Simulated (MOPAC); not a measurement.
# PM6-D3H4 (COSMO ε = 200, solvent radius 2 angstrom, surface segments 252) run of CH4F2Si (SMILES FC[SiH2]F)

Aim: the vertical singlet–triplet gap of CH4F2Si at PM6-D3H4 (COSMO ε = 200, solvent radius 2 angstrom, surface segments 252), from 2 runs. 

Program for the calculation: MOPAC 23.2.5.

5 further runs of the same task are left out: 2 that didn't finish, 3 set aside as unsound or not needed.

**1. The structure to begin with**

CH4F2Si has 8 atoms, charge 0, and is taken as a singlet. As SMILES, `FC[SiH2]F`. The shape is that of a GFN2-xTB optimisation. This is one conformer, not always the lowest.

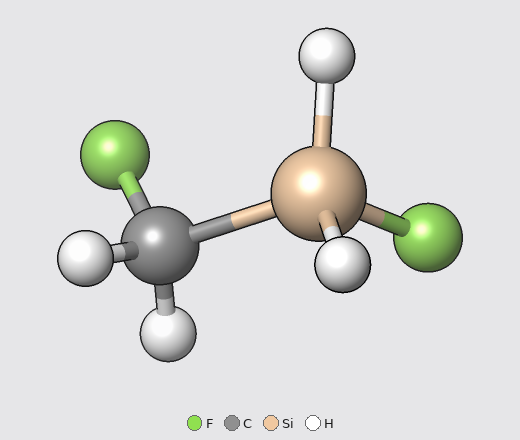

Viewed from a chosen angle; fluorine green, carbon grey, silicon light orange, hydrogen white.

**2. The charge distribution at PM6-D3H4 (COSMO ε = 200, solvent radius 2 angstrom, surface segments 252)**

The input, calc.mop:

```
RSOLV=2.0 PULAY PL ITRY=80 DISP EPS=200 SHIFT=-5 ++
MULLIK 1SCF DAMP=1.0 NSPA=252 PM6-D3H4 THREADS=1 AUX(PRECISION=6)
CH4F2Si charge 0
FC[SiH2]F
F     -0.507660 +1     1.719610 +1    -0.704650 +1
C     -0.236260 +1     0.879250 +1     0.358810 +1
Si     0.332970 +1    -0.838230 +1    -0.269390 +1
F     -0.995130 +1    -1.705340 +1    -0.529400 +1
H     -1.156920 +1     0.823310 +1     0.946640 +1
H      0.524450 +1     1.386010 +1     0.957590 +1
H      1.038530 +1    -1.537440 +1     0.792540 +1
H      1.000020 +1    -0.727170 +1    -1.552140 +1
```

Launch:

```sh
$ mopac calc.mop
```

calc.out:

```text
MOPAC v23.2.5
PM6-D3H4 CALCULATION RESULTS
[...]
           Empirical Formula: C H4 F2 Si  =     8 atoms
      MOLECULAR POINT GROUP   :   C1
[...]
     SCF FIELD WAS ACHIEVED
[...]
                              SUM =       -145.69255 KCAL/MOL = FINAL HEAT OF FORMATION
          VAN DER WAALS AREA      =        112.35 SQUARE ANGSTROMS
          TOTAL ENERGY            =      -1194.10138 EV
          ELECTRONIC ENERGY       =       -926.10383 EV
          CORE-CORE REPULSION     =       -267.99754 EV
          DIELECTRIC ENERGY       =         -0.19863 EV
          COSMO AREA              =        112.35 SQUARE ANGSTROMS
          COSMO VOLUME            =        100.50 CUBIC ANGSTROMS
          IONIZATION POTENTIAL    =         10.807481 EV
          HOMO LUMO ENERGIES (EV) =        -10.807  0.031
          NO. OF FILLED LEVELS    =         13
[...]
                             CARTESIAN COORDINATES
   1    F       -0.507660000     1.719610000    -0.704650000
   2    C       -0.236260000     0.879250000     0.358810000
   3   Si        0.332970000    -0.838230000    -0.269390000
   4    F       -0.995130000    -1.705340000    -0.529400000
   5    H       -1.156920000     0.823310000     0.946640000
   6    H        0.524450000     1.386010000     0.957590000
   7    H        1.038530000    -1.537440000     0.792540000
   8    H        1.000020000    -0.727170000    -1.552140000
           Empirical Formula: C H4 F2 Si  =     8 atoms
      MOLECULAR POINT GROUP   :   C1
[...]
              NET ATOMIC CHARGES AND DIPOLE CONTRIBUTIONS
  ATOM NO.   TYPE          CHARGE      No. of ELECS.   s-Pop       p-Pop       d-Pop
    1          F          -0.196263        7.1963     1.97130     5.22496
    2          C          -0.386434        4.3864     1.13973     3.24671
    3         Si           0.595937        3.4041     1.14422     1.40584     0.85400
    4          F          -0.384884        7.3849     1.93158     5.45330
    5          H           0.167491        0.8325     0.83251
    6          H           0.177600        0.8224     0.82240
    7          H           0.020953        0.9790     0.97905
    8          H           0.005600        0.9944     0.99440
 DIPOLE           X         Y         Z       TOTAL
 POINT-CHG.     3.358    -0.829     1.822     3.910
 HYBRID        -1.233     0.590    -0.024     1.367
 SUM            2.125    -0.239     1.798     2.794
[...]
 * JOB ENDED NORMALLY *
[...]
```

Run time: 0.06 s. Hardware: 1 thread of Arm Neoverse N1, shared host.

Atomic charges (e):

| atom | program's own | Mulliken |
| --- | --- | --- |
| F1 | -0.196 | -0.206 |
| C2 | -0.386 | -0.571 |
| Si3 | +0.596 | +0.773 |
| F4 | -0.385 | -0.431 |
| H5 | +0.167 | +0.202 |
| H6 | +0.178 | +0.215 |
| H7 | +0.021 | +0.020 |
| H8 | +0.006 | -0.002 |

**3. The triplet at the same level**

The input, calc.mop:

```
pm6-d3h4 charge=0 mullik pulay uhf triplet rsolv=2.0 pl ++
disp eps=200 shift=-5 damp=1.0 1scf nspa=252 itry=80 aux(precision=9) threads=1
CH4F2Si properties

F     -0.507660 1     1.719610 1    -0.704650 1
C     -0.236260 1     0.879250 1     0.358810 1
Si     0.332970 1    -0.838230 1    -0.269390 1
F     -0.995130 1    -1.705340 1    -0.529400 1
H     -1.156920 1     0.823310 1     0.946640 1
H      0.524450 1     1.386010 1     0.957590 1
H      1.038530 1    -1.537440 1     0.792540 1
H      1.000020 1    -0.727170 1    -1.552140 1
```

Launch:

```sh
$ mopac calc.mop
```

calc.out:

```text
MOPAC v23.2.5
PM6-D3H4 CALCULATION RESULTS
[...]
           Empirical Formula: C H4 F2 Si  =     8 atoms
      MOLECULAR POINT GROUP   :   C1
[...]
     SCF FIELD WAS ACHIEVED
[...]
                              SUM =        -30.97730 KCAL/MOL = FINAL HEAT OF FORMATION
          VAN DER WAALS AREA      =        112.35 SQUARE ANGSTROMS
          TOTAL ENERGY            =      -1189.12685 EV
          ELECTRONIC ENERGY       =       -921.12931 EV
          CORE-CORE REPULSION     =       -267.99754 EV
          DIELECTRIC ENERGY       =         -0.50446 EV
          COSMO AREA              =        112.35 SQUARE ANGSTROMS
          COSMO VOLUME            =        100.50 CUBIC ANGSTROMS
          IONIZATION POTENTIAL    =          5.689286 EV
          ALPHA SOMO LUMO (EV)    =         -5.689 -0.238
          BETA  SOMO LUMO (EV)    =        -11.244 -4.124
[...]
                             CARTESIAN COORDINATES
   1    F       -0.507660000     1.719610000    -0.704650000
   2    C       -0.236260000     0.879250000     0.358810000
   3   Si        0.332970000    -0.838230000    -0.269390000
   4    F       -0.995130000    -1.705340000    -0.529400000
   5    H       -1.156920000     0.823310000     0.946640000
   6    H        0.524450000     1.386010000     0.957590000
   7    H        1.038530000    -1.537440000     0.792540000
   8    H        1.000020000    -0.727170000    -1.552140000
           Empirical Formula: C H4 F2 Si  =     8 atoms
      MOLECULAR POINT GROUP   :   C1
[...]
              NET ATOMIC CHARGES AND DIPOLE CONTRIBUTIONS
  ATOM NO.   TYPE          CHARGE      No. of ELECS.   s-Pop       p-Pop       d-Pop
    1          F          -0.202095        7.2021     1.97316     5.22894
    2          C           0.043439        3.9566     1.19720     2.75937
    3         Si           0.103143        3.8969     1.09854     1.26379     1.53453
    4          F          -0.382614        7.3826     1.93306     5.44955
    5          H           0.217783        0.7822     0.78222
    6          H           0.214959        0.7850     0.78504
    7          H           0.063645        0.9364     0.93636
    8          H          -0.058260        1.0583     1.05826
 DIPOLE           X         Y         Z       TOTAL
 POINT-CHG.     1.806     3.259     4.254     5.655
 HYBRID        -1.175     0.113    -1.469     1.885
 SUM            0.631     3.372     2.785     4.418
[...]
                    (S**2)  =    2.002034
[...]
 * JOB ENDED NORMALLY *
[...]
```

Wall time 0.08 s (1 thread of Arm Neoverse N1, shared host).

Atomic charges (e):

```csv
atom,program's own,Mulliken
F1,-0.202,-0.214
C2,+0.043,-0.145
Si3,+0.103,+0.322
F4,-0.383,-0.431
H5,+0.218,+0.256
H6,+0.215,+0.257
H7,+0.064,+0.062
H8,-0.058,-0.107
```

**4. Outcome**

Level: PM6-D3H4 (COSMO ε = 200, solvent radius 2 angstrom, surface segments 252).

| quantity | value |
| --- | --- |
| singlet: total energy | -43.88242 Eh |
| singlet: dipole moment | 2.79 D |
| singlet: HOMO energy | -10.81 eV |
| singlet: LUMO energy | 0.03 eV |
| singlet: HOMO–LUMO gap | 10.84 eV |
| singlet: dispersion energy | -2.00 kJ/mol |
| singlet: heat of formation | -145.7 kcal/mol |
| triplet: total energy | -43.69961 Eh |
| triplet: dipole moment | 4.42 D |
| triplet: HOMO energy (over α and β) | -5.69 eV |
| triplet: LUMO energy (over α and β) | -4.12 eV |
| triplet: dispersion energy | -2.00 kJ/mol |
| triplet: heat of formation | -31.0 kcal/mol |
| triplet: ⟨S²⟩ | 2.002 |
| vertical energy of the triplet above the singlet | 4.975 eV |

**Reading.** At this shape the triplet lies 4.97 eV (480 kJ/mol) above the singlet. Mulliken charges (singlet) run from -0.57 on C2 to +0.77 on Si3.
